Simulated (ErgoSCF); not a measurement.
**One shape, several levels: [SiPH4]− (SMILES [SiH2-]P)**

Wanted: a comparison of 6 runs (HF/STO-3G, HF/def2-SVP, B3LYP/6-31G*, PBE/6-31+G*, BLYP/6-31G**, PBE0/def2-SVP) of [SiPH4]−. 

The calculation is run with ErgoSCF 3.8.

## 1. The system as given

[SiPH4]−: 6 atoms, total charge -1, spin state singlet. As SMILES, `[SiH2-]P`. Geometry: relaxed at GFN2-xTB. This is one conformer, not always the lowest.

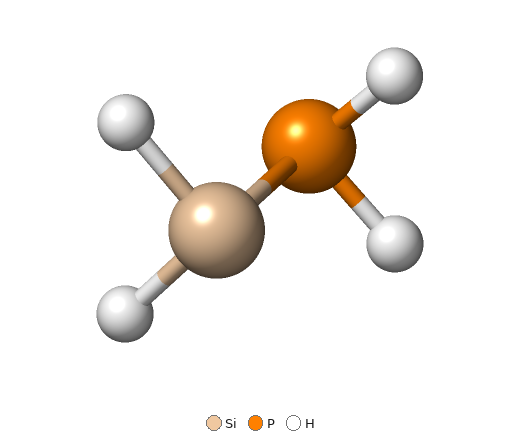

The structure, seen from a chosen angle (silicon light orange, phosphorus orange, hydrogen white).

## 2. A single-point energy at HF/STO-3G (run 1)

The input, run.inp:

```
set_nthreads("env")
scf.output_mulliken_pop = 1
basis = "STO-3G"
scf.use_diagonalization = 1
scf.max_number_of_iterations = 120
tmpdir = "."
charge = -1
molecule_inline
Si   0.67586055  -1.92723719  -0.25061548
P   -0.67128741   2.02461478   0.25057768
H   -0.73149409  -3.02467674   1.95938143
H   -1.21335535  -2.66094225  -2.24095062
H    0.76987442   2.95825286  -1.70041336
H    1.17040188   2.62998854   1.98202035
EOF
run "HF"
```

The basis set STO-3G is read from a file made from the Basis Set Exchange's data (not shown).

On the command line:

```sh
ergo run.inp
```

The program printed:

```text
[...]
INSC SCF_general constructor, number of basis functions: 22
[...]
INSC Energy   1 =       -564.04703820480
[...]
INDE E_LUMO =          0.71887268538
[...]
INSC Energy  10 =       -624.63431821335  ( diff     -0.000000000001819 )
[...]
RESC CONVERGED after  10 iterations.
RESC FINAL ENERGY:       -624.63431821335
[...]
INSC SCF: dipole_moment_x [atomic units] =      -0.06040532
INSC SCF: dipole_moment_y [atomic units] =       0.91450563
INSC SCF: dipole_moment_z [atomic units] =       0.09053603
[...]
```

Wall time 0.97 s (1 thread of Arm Neoverse V2, shared host); peak memory 0.26 GiB.

## 3. A single-point energy at HF/def2-SVP (run 2)

The input, input.ego:

```
set_nthreads(1)
molecule_inline
Si   0.67586055  -1.92723719  -0.25061548
P   -0.67128741   2.02461478   0.25057768
H   -0.73149409  -3.02467674   1.95938143
H   -1.21335535  -2.66094225  -2.24095062
H    0.76987442   2.95825286  -1.70041336
H    1.17040188   2.62998854   1.98202035
EOF
basis = "def2-SVP"
tmpdir = "."
scf.max_number_of_iterations = 120
charge = -1
scf.output_mulliken_pop = 1
scf.use_diagonalization = 1
run "HF"
```

The basis set def2-SVP is read from a file made from the Basis Set Exchange's data (not shown).

On the command line:

```sh
ergo < input.ego
```

The program printed:

```text
[...]
INSC SCF_general constructor, number of basis functions: 56
[...]
INSC Energy   1 =       -295.37578381023
[...]
INDE E_LUMO =          0.35320394328
[...]
INSC Energy  14 =       -631.76058554430  ( diff     -0.000000000008185 )
[...]
RESC CONVERGED after  14 iterations.
RESC FINAL ENERGY:       -631.76058554430
[...]
INSC SCF: dipole_moment_x [atomic units] =      -0.25476095
INSC SCF: dipole_moment_y [atomic units] =       1.09089276
INSC SCF: dipole_moment_z [atomic units] =       0.12937757
[...]
```

Wall time 6.3 s (1 thread of Arm Neoverse V2, shared host); peak memory 0.26 GiB.

Runs 3 to 5 aren't shown in full; the table further down has their settings and results.

## 4. A single-point energy at PBE0/def2-SVP (run 6)

The input, input.xyz:

```xyz
6
H4PSi
Si     0.357650    -1.019850    -0.132620
P     -0.355230     1.071380     0.132600
H     -0.387090    -1.600590     1.036860
H     -0.642080    -1.408110    -1.185860
H      0.407400     1.565440    -0.899820
H      0.619350     1.391730     1.048840
```

The input, job.ego:

```
set_nthreads("env")
molecule "input.xyz"
XC.angint = 41
scf.output_mulliken_pop = 1
XC.radint = 1e-11
basis = "def2-SVP"
scf.use_diagonalization = 1
XC.sparse_mode = 0
tmpdir = "."
scf.max_number_of_iterations = 120
charge = -1
run "PBE0"
```

The basis set def2-SVP is read from a file made from the Basis Set Exchange's data (not shown).

On the command line:

```sh
ergo < job.ego
```

The program printed:

```text
[...]
INDF Weighted mixed functional:
[...]
INSC Energy   1 =       -302.51968110315
[...]
INDE E_LUMO =          0.23426290591
[...]
INSC Energy  15 =       -632.77869301918  ( diff     -0.000000000016371 )
[...]
RESC CONVERGED after  15 iterations.
RESC FINAL ENERGY:       -632.77869301918
[...]
INSC SCF: dipole_moment_x [atomic units] =      -0.25840767
INSC SCF: dipole_moment_y [atomic units] =       1.07015876
INSC SCF: dipole_moment_z [atomic units] =       0.12836961
[...]
```

Run time: 9.3 s. Hardware: 1 thread of Arm Neoverse V2, shared host; peak memory 0.26 GiB.

## 5. Overview of the runs

```
run                               level  integration grid  radint  energy (Eh)  wall time
  1                           HF/STO-3G                 –       –  -624.634318     0.97 s
  2                         HF/def2-SVP                 –       –  -631.760586      6.3 s
  3  B3LYP/6-31G* (spherical functions)             Turbo   1e-11  -633.233811      7.5 s
  4   PBE/6-31+G* (spherical functions)             Turbo   1e-11  -632.883138      7.2 s
  5  BLYP/6-31G** (spherical functions)             Turbo   1e-11  -633.170239      6.6 s
  6                       PBE0/def2-SVP             Turbo   1e-11  -632.778693      9.3 s
```

## 6. Results

| quantity | value |
| --- | --- |
| run 6: total energy | -632.77869 Eh |

Totals of different functionals can't be ranked against each other. In run 1 the basis is minimal, so the values are rough. All runs together took 38 s, the longest 9.3 s.
